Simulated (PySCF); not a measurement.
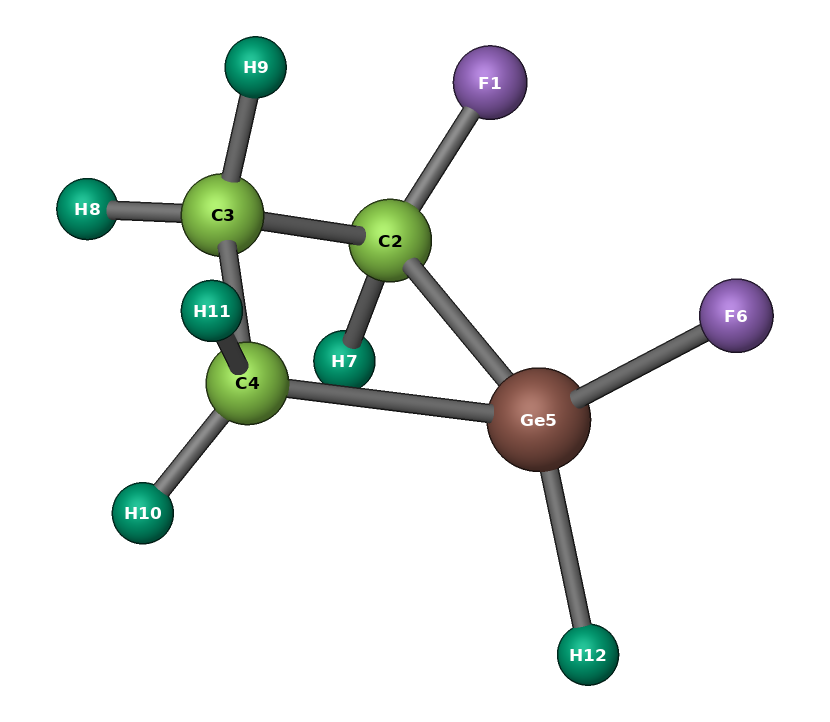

The questions are on isotropic NMR shieldings of the H atoms. Geometry: a frame of a GFN2-xTB molecular-dynamics simulation, not a minimum. Level of theory: GIAO PBE0/pcSseg-1 NMR shielding, non-relativistic, gas phase (PySCF 2.14.0).

Give the isotropic NMR shieldings of the H atoms atom by atom.

| atom | σ (ppm) |
| --- | --- |
| H7 | 24.29 |
| H8 | 28.24 |
| H9 | 28.48 |
| H10 | 28.83 |
| H11 | 27.25 |
| H12 | 23.74 |

The PBE0/pcSseg-1 NMR shielding run behind this (12 atoms in its input) needed 44 s of wall time on one thread (processor not recorded).
